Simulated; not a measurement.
## Geometry relaxation, with input and output: SnH2O

SnH2O, computed with B3LYP/def2-SVP, RKS, core potentials def2-SVP.

Figures and captions count atoms from 1; the log counts them from 0 in places.

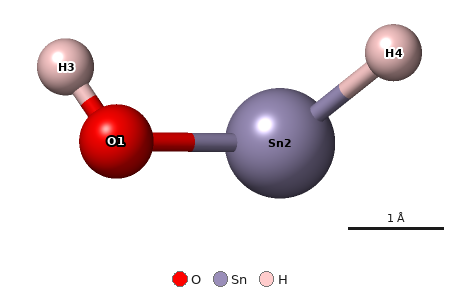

The input geometry (ball-and-stick view, seen at a tilt; atoms are numbered from 1 in the order of the input). Sticks mark near contacts.

The input:
```yaml
basis:
  gaussian: {orbitals: def2-SVP}
crystal:
  periodic: [false, false, false]
  atoms:
    - {symbol: O, position_ang: [-1.248300, -0.684700, -0.233400]}
    - {symbol: Sn, position_ang: [0.417000, 0.302500, -0.639600]}
    - {symbol: H, position_ang: [-1.852000, -0.783400, -0.973600]}
    - {symbol: H, position_ang: [0.128600, 2.026100, -0.624300]}
hamiltonian: {xc: {name: B3LYP}}
relax: {}
```

Hardware: 1 thread of Arm Neoverse V1, 24 GiB of memory available, shared host.

Launch command:
```bash
dft run molecule.yaml --threads 1 --pin off --max-ram 3480MiB --events-out events.jsonl --progress --plain --runs-dir runs
```

Output:
```
The last accepted step is kept in runs//last_step.txt (removed where the run ends without a failure and the disk answers)
Functional definition: B3LYP
  name "B3LYP"
  parameter a0 = 0.2
  parameter ax = 0.72
  parameter ac = 0.81
  exchange = (1 - a0 - ax)*slater_x + ax*b88_x + a0*exact_x
  correlation = (1 - ac)*vwn_rpa_c + ac*lyp_c
625 factors; integrals over basis functions are off by at most 2.4e-4 eV
mean field evaluation 1: about -7904.6886 eV, gradient 5.6e1 eV
mean field evaluation 2: about -7831.8163 eV, gradient 1.6e2 eV
mean field evaluation 4: about -7910.6191 eV, gradient 5.1e0 eV
mean field evaluation 8: about -7910.7344 eV, gradient 4.5e-2 eV
mean field -7910.73443480 eV, -290.7141283904 hartree, gradient 3.0e-5 eV, S^2 0.000000; 0 other end points of the search recorded, 0 dependent functions left out
the calculation of the forces begins
reference -7910.73462325 eV, -290.7141353159 hartree; 16, 16 occupied and 34, 34 virtual orbitals, 625 factors
relax step   1: F+E_penalty+E_count = -7910.73443480 eV  Δ(F+E_penalty+E_count) = +0.000e0 eV  max|allowed force component| = 1.899e0 eV/Å  Δτ_max = 0.0000 Å  (24 SCF iters, accepted)
these checks for a lower state are left out or cut short: starts, cluster_reference, orbital_swaps, neighbouring_geometries, increment
625 factors; integrals over basis functions are off by at most 3.2e-4 eV
mean field evaluation 16: about -7910.7815 eV, gradient 1.1e1 eV
mean field -7910.90783006 eV, -290.7205005487 hartree, gradient 5.9e-6 eV, S^2 0.000000; 0 other end points of the search recorded, 0 dependent functions left out
the calculation of the forces begins
reference -7910.90802059 eV, -290.7205075508 hartree; 16, 16 occupied and 34, 34 virtual orbitals, 625 factors
relax step   2: F+E_penalty+E_count = -7910.90783006 eV  Δ(F+E_penalty+E_count) = -1.734e-1 eV  max|allowed force component| = 6.500e-1 eV/Å  Δτ_max = 0.1971 Å  (28 SCF iters, accepted)
these checks for a lower state are left out or cut short: starts, cluster_reference, orbital_swaps, neighbouring_geometries, increment
625 factors; integrals over basis functions are off by at most 2.7e-4 eV
mean field -7911.00641665 eV, -290.7241235392 hartree, gradient 5.2e-6 eV, S^2 0.000000; 0 other end points of the search recorded, 0 dependent functions left out
the calculation of the forces begins
reference -7911.00660741 eV, -290.7241305495 hartree; 16, 16 occupied and 34, 34 virtual orbitals, 625 factors
relax step   3: F+E_penalty+E_count = -7911.00641665 eV  Δ(F+E_penalty+E_count) = -9.859e-2 eV  max|allowed force component| = 9.560e-1 eV/Å  Δτ_max = 0.1319 Å  (27 SCF iters, accepted)
these checks for a lower state are left out or cut short: starts, cluster_reference, orbital_swaps, neighbouring_geometries, increment
625 factors; integrals over basis functions are off by at most 2.5e-4 eV
mean field evaluation 32: about -7910.9830 eV, gradient 8.0e-3 eV
mean field -7910.98104281 eV, -290.7231910678 hartree, gradient 7.8e-5 eV, S^2 0.000000; 0 other end points of the search recorded, 0 dependent functions left out
the calculation of the forces begins
reference -7910.98123526 eV, -290.7231981402 hartree; 16, 16 occupied and 34, 34 virtual orbitals, 625 factors
relax step   4: F+E_penalty+E_count = -7910.98104281 eV  Δ(F+E_penalty+E_count) = +2.537e-2 eV  max|allowed force component| = 2.625e0 eV/Å  Δτ_max = 0.1946 Å  (27 SCF iters, rejected (line search))
these checks for a lower state are left out or cut short: starts, cluster_reference, orbital_swaps, neighbouring_geometries, increment
625 factors; integrals over basis functions are off by at most 2.4e-4 eV
mean field -7911.09634000 eV, -290.7274281613 hartree, gradient 1.0e-5 eV, S^2 0.000000; 0 other end points of the search recorded, 0 dependent functions left out
the calculation of the forces begins
reference -7911.09652969 eV, -290.7274351324 hartree; 16, 16 occupied and 34, 34 virtual orbitals, 625 factors
relax step   5: F+E_penalty+E_count = -7911.09634000 eV  Δ(F+E_penalty+E_count) = -8.992e-2 eV  max|allowed force component| = 8.578e-1 eV/Å  Δτ_max = 0.0973 Å  (27 SCF iters, accepted)
these checks for a lower state are left out or cut short: starts, cluster_reference, orbital_swaps, neighbouring_geometries, increment
625 factors; integrals over basis functions are off by at most 2.0e-4 eV
mean field -7911.18678954 eV, -290.7307521208 hartree, gradient 7.3e-6 eV, S^2 0.000000; 0 other end points of the search recorded, 0 dependent functions left out
the calculation of the forces begins
reference -7911.18697871 eV, -290.7307590723 hartree; 16, 16 occupied and 34, 34 virtual orbitals, 625 factors
relax step   6: F+E_penalty+E_count = -7911.18678954 eV  Δ(F+E_penalty+E_count) = -9.045e-2 eV  max|allowed force component| = 7.847e-1 eV/Å  Δτ_max = 0.0974 Å  (27 SCF iters, accepted)
these checks for a lower state are left out or cut short: starts, cluster_reference, orbital_swaps, neighbouring_geometries, increment
625 factors; integrals over basis functions are off by at most 2.3e-4 eV
mean field -7911.26581082 eV, -290.7336560992 hartree, gradient 7.1e-5 eV, S^2 0.000000; 0 other end points of the search recorded, 0 dependent functions left out
the calculation of the forces begins
reference -7911.26599718 eV, -290.7336629476 hartree; 16, 16 occupied and 34, 34 virtual orbitals, 625 factors
relax step   7: F+E_penalty+E_count = -7911.26581082 eV  Δ(F+E_penalty+E_count) = -7.902e-2 eV  max|allowed force component| = 1.389e-1 eV/Å  Δτ_max = 0.1500 Å  (27 SCF iters, accepted)
these checks for a lower state are left out or cut short: starts, cluster_reference, orbital_swaps, neighbouring_geometries, increment
625 factors; integrals over basis functions are off by at most 2.3e-4 eV
mean field -7911.26685276 eV, -290.7336943895 hartree, gradient 1.3e-5 eV, S^2 0.000000; 0 other end points of the search recorded, 0 dependent functions left out
the calculation of the forces begins
reference -7911.26703891 eV, -290.7337012306 hartree; 16, 16 occupied and 34, 34 virtual orbitals, 625 factors
relax step   8: F+E_penalty+E_count = -7911.26685276 eV  Δ(F+E_penalty+E_count) = -1.042e-3 eV  max|allowed force component| = 1.035e-1 eV/Å  Δτ_max = 0.0081 Å  (22 SCF iters, accepted)
these checks for a lower state are left out or cut short: starts, cluster_reference, orbital_swaps, neighbouring_geometries, increment
625 factors; integrals over basis functions are off by at most 2.4e-4 eV
mean field evaluation 64: about -7911.2692 eV, gradient 2.9e-2 eV
mean field -7911.26924815 eV, -290.7337824187 hartree, gradient 8.2e-5 eV, S^2 0.000000; 0 other end points of the search recorded, 0 dependent functions left out
the calculation of the forces begins
reference -7911.26943338 eV, -290.7337892258 hartree; 16, 16 occupied and 34, 34 virtual orbitals, 625 factors
relax step   9: F+E_penalty+E_count = -7911.26924815 eV  Δ(F+E_penalty+E_count) = -2.395e-3 eV  max|allowed force component| = 1.111e-1 eV/Å  Δτ_max = 0.0495 Å  (22 SCF iters, accepted)
these checks for a lower state are left out or cut short: starts, cluster_reference, orbital_swaps, neighbouring_geometries, increment
625 factors; integrals over basis functions are off by at most 2.4e-4 eV
mean field -7911.26955663 eV, -290.7337937550 hartree, gradient 8.6e-6 eV, S^2 0.000000; 0 other end points of the search recorded, 0 dependent functions left out
the calculation of the forces begins
reference -7911.26974176 eV, -290.7338005586 hartree; 16, 16 occupied and 34, 34 virtual orbitals, 625 factors
relax step  10: F+E_penalty+E_count = -7911.26955663 eV  Δ(F+E_penalty+E_count) = -3.085e-4 eV  max|allowed force component| = 4.500e-2 eV/Å  Δτ_max = 0.0060 Å  (21 SCF iters, accepted)
these checks for a lower state are left out or cut short: starts, cluster_reference, orbital_swaps, neighbouring_geometries, increment
625 factors; integrals over basis functions are off by at most 2.4e-4 eV
mean field -7911.26964311 eV, -290.7337969332 hartree, gradient 6.4e-6 eV, S^2 0.000000; 0 other end points of the search recorded, 0 dependent functions left out
the calculation of the forces begins
reference -7911.26982826 eV, -290.7338037371 hartree; 16, 16 occupied and 34, 34 virtual orbitals, 625 factors
relax step  11: F+E_penalty+E_count = -7911.26964311 eV  Δ(F+E_penalty+E_count) = -8.648e-5 eV  max|allowed force component| = 3.401e-3 eV/Å  Δτ_max = 0.0025 Å  (21 SCF iters, accepted)
```

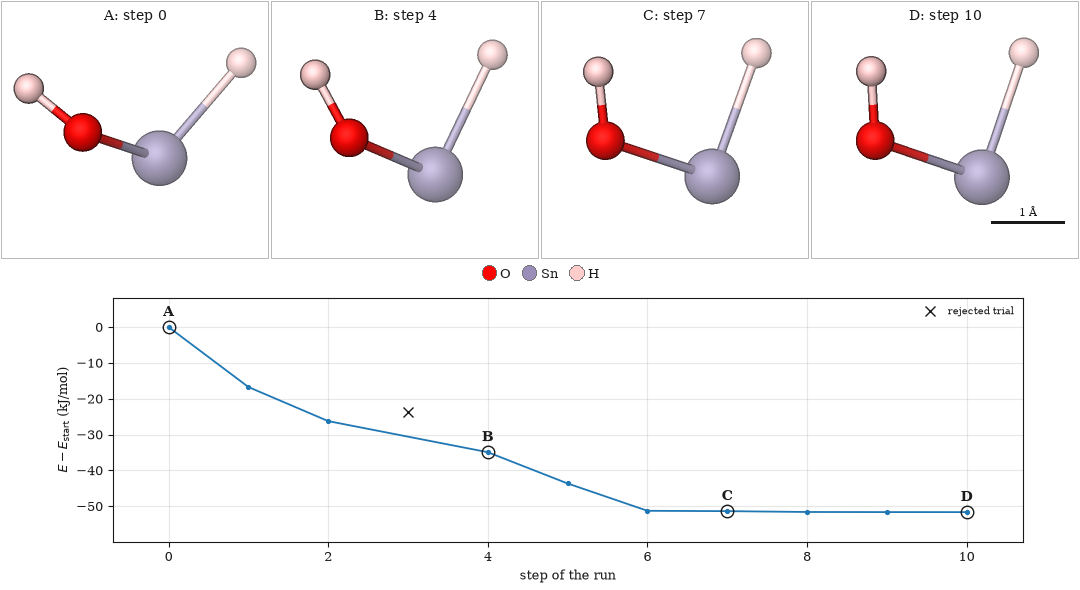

Frames of the relaxation (ball-and-stick view, seen at a tilt) above the curves, on which the letters mark them (the first geometry is step 0 here and step 1 in the log).

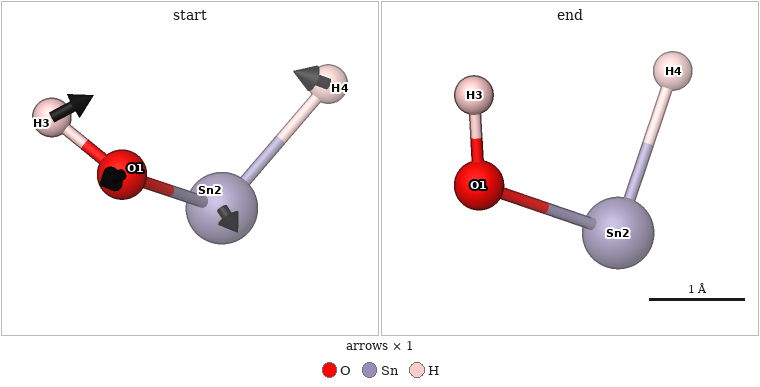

Before (left) and after (right) the relaxation, at one scale (ball-and-stick view, seen at a tilt). The black arrows give the displacements, at true length. The largest move after the best rigid fit is that of H3, 0.50 Å. By element the largest moves are H 0.50 Å, O 0.38 Å, Sn 0.32 Å. Among the contacts that change: Sn2–H4 1.748 → 1.815 Å, O1–Sn2 1.978 → 2.014 Å, O1–H3 0.960 → 0.968 Å. Among the angles that change: O1–Sn2–H4 110.6° → 94.5°. Over 10 geometry steps the energy falls by 51.6 kJ/mol. The largest force component goes from 1.9 to 0.0034 eV/Å. The line search rejected the trial step at point 3 (counted from 0) and went back. (Atoms are counted from 1 in the order of the input.)

```
625 factors; integrals over basis functions are off by at most 2.4e-4 eV
mean field -7911.26964311 eV, -290.7337969332 hartree, gradient 6.4e-6 eV, S^2 0.000000; 1 other end points of the search recorded, 0 dependent functions left out
the calculation of the forces begins
reference -7911.26982826 eV, -290.7338037371 hartree; 16, 16 occupied and 34, 34 virtual orbitals, 625 factors
Total energy: -7911.26982826 eV, -290.7338037371 hartree
Atom 0 at    -1.090314    -0.849621    -0.523045 Å, force    -0.002073    -0.002864     0.000833 eV/Å
Atom 1 at     0.606787     0.228111    -0.405387 Å, force     0.003401     0.000939     0.000010 eV/Å
Atom 2 at    -1.873087    -0.324396    -0.742394 Å, force    -0.000749     0.000940    -0.000872 eV/Å
Atom 3 at    -0.198086     1.806406    -0.800073 Å, force    -0.000579     0.000984     0.000029 eV/Å
Dipole moment:     0.091130     0.223307    -0.020238 e Å
```

Trajectory as extended XYZ (Å, eV, eV/Å), 11 frames, from step=1 to step=11:
```
4
Properties=species:S:1:pos:R:3:forces:R:3 step=1 energy=-7910.73444
O    -1.2483   -0.6847   -0.2334   -0.5858  -0.0504   0.2017
Sn    0.4170    0.3025   -0.6396    1.8988  -0.7176  -0.1113
H    -1.8520   -0.7834   -0.9736   -0.5613  -0.0151  -0.1251
H     0.1286    2.0261   -0.6243   -0.7516   0.7832   0.0347
4
Properties=species:S:1:pos:R:3:forces:R:3 step=2 energy=-7910.90783
O    -1.2328   -0.6345   -0.2513    0.4619  -0.1250  -0.2970
Sn    0.5880    0.2058   -0.6228   -0.6500   0.5198   0.2396
H    -1.8837   -0.7082   -0.9651   -0.0576   0.1967   0.1703
H    -0.0261    1.9974   -0.6317    0.2457  -0.5914  -0.1130
4
Properties=species:S:1:pos:R:3:forces:R:3 step=3 energy=-7911.00642
O    -1.1813   -0.6947   -0.2626   -0.4607  -0.2554  -0.9560
Sn    0.5902    0.2166   -0.5879   -0.0763   0.2072   0.2703
H    -1.8784   -0.5771   -0.9517    0.4816   0.1607   0.8700
H    -0.0853    1.9157   -0.6686    0.0554  -0.1125  -0.1843
4
Properties=species:S:1:pos:R:3:forces:R:3 step=4 energy=-7910.98104 accepted=F
O    -1.1102   -0.8555   -0.3461   -2.4261   1.6714  -2.1544
Sn    0.6074    0.2288   -0.4920   -0.1680   0.0114   0.2178
H    -1.9175   -0.4051   -0.8841    2.6245  -1.4238   2.0409
H    -0.1345    1.8924   -0.7487   -0.0304  -0.2590  -0.1043
4
Properties=species:S:1:pos:R:3:forces:R:3 step=5 energy=-7911.09634
O    -1.1492   -0.7391   -0.3073   -0.4438  -0.1666  -0.8578
Sn    0.6120    0.2150   -0.5458   -0.1485   0.1642   0.2631
H    -1.8820   -0.4867   -0.9160    0.5173   0.0612   0.7875
H    -0.1356    1.8713   -0.7018    0.0750  -0.0587  -0.1927
4
Properties=species:S:1:pos:R:3:forces:R:3 step=6 energy=-7911.18679
O    -1.1237   -0.8051   -0.3743   -0.5788   0.2443  -0.7847
Sn    0.6109    0.2250   -0.4948   -0.1340   0.0438   0.2026
H    -1.8949   -0.4244   -0.8621    0.7106  -0.1966   0.7159
H    -0.1470    1.8650   -0.7398    0.0022  -0.0915  -0.1337
4
Properties=species:S:1:pos:R:3:forces:R:3 step=7 energy=-7911.26581
O    -1.0932   -0.8470   -0.5150   -0.0758   0.0510  -0.0453
Sn    0.6021    0.2368   -0.4109   -0.0122  -0.0359   0.0167
H    -1.9037   -0.3679   -0.7494    0.1389   0.0049   0.0427
H    -0.1599    1.8386   -0.7956   -0.0509  -0.0200  -0.0141
4
Properties=species:S:1:pos:R:3:forces:R:3 step=8 energy=-7911.26685
O    -1.0924   -0.8481   -0.5169   -0.0751   0.0323  -0.0357
Sn    0.6013    0.2353   -0.4099    0.0195  -0.0192   0.0161
H    -1.8988   -0.3617   -0.7475    0.1035   0.0070   0.0310
H    -0.1647    1.8350   -0.7966   -0.0478  -0.0201  -0.0114
4
Properties=species:S:1:pos:R:3:forces:R:3 step=9 energy=-7911.26925
O    -1.0877   -0.8446   -0.5237   -0.1110  -0.0160  -0.0147
Sn    0.6102    0.2265   -0.4042    0.0000   0.0472  -0.0087
H    -1.8755   -0.3237   -0.7427    0.0877  -0.0328   0.0189
H    -0.2016    1.8022   -0.8002    0.0233   0.0016   0.0045
4
Properties=species:S:1:pos:R:3:forces:R:3 step=10 energy=-7911.26956
O    -1.0896   -0.8474   -0.5221   -0.0209  -0.0450   0.0015
Sn    0.6062    0.2278   -0.4062    0.0393   0.0197   0.0049
H    -1.8740   -0.3262   -0.7431   -0.0156   0.0174  -0.0037
H    -0.1973    1.8063   -0.7995   -0.0027   0.0080  -0.0027
4
Properties=species:S:1:pos:R:3:forces:R:3 step=11 energy=-7911.26964
O    -1.0903   -0.8496   -0.5230   -0.0021  -0.0029   0.0008
Sn    0.6068    0.2281   -0.4054    0.0034   0.0009   0.0000
H    -1.8731   -0.3244   -0.7424   -0.0007   0.0009  -0.0009
H    -0.1981    1.8064   -0.8001   -0.0006   0.0010   0.0000
```

Results in brief:

```json
{"quantity": "outcome", "value": "converged"}
{"quantity": "total energy", "value": "−290.733804 hartree"}
{"quantity": "basis functions", "value": "50"}
{"quantity": "largest force", "value": "0.004 eV/Å"}
{"quantity": "SCF solution under orbital rotations", "value": "stable"}
{"quantity": "dipole moment", "value": "1.16 D"}
{"quantity": "wall time", "value": "18 s"}
{"quantity": "peak memory", "value": "0.11 GiB"}
```
